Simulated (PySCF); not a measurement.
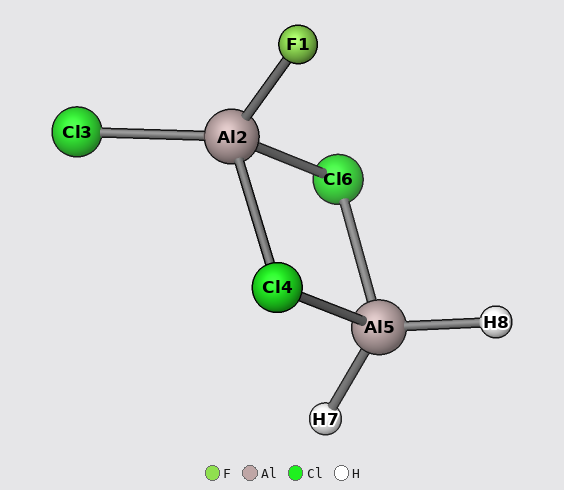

Computed geometry: GFN2-xTB optimisation. No frequency run is at hand to confirm it as a minimum. Method: B3LYP/pcJ-1 indirect spin-spin coupling, non-relativistic, gas phase (PySCF 2.14.0). Isotopes: 27Al, 19F, 1H.

Give the spin–spin coupling constants of these pairs, with the number of bonds between them: F1/Al2, Al5/H8, Al5/H7, H7/H8, Al2/H8.

| pair | bonds apart | J (Hz) |
| --- | --- | --- |
| F1, Al2 | 1 | −267.3 |
| Al5, H8 | 1 | 368.7 |
| Al5, H7 | 1 | 360.5 |
| H7, H8 | 2 | 35.1 |
| Al2, H8 | 3 | 0.6 |

Density functionals are unreliable for couplings to fluorine, so those rows may be far off.

The geometry is semi-empirical. Around Al such bond lengths and angles can be off by a tenth of an ångström or more and by several degrees, and values that hang on the shape move with them.

The B3LYP/pcJ-1 indirect spin-spin coupling run behind this (8 atoms in its input) took 80 s (wall time) on one thread of Arm Neoverse N1, with a peak memory of 0.91 GiB. The host was shared with other jobs.
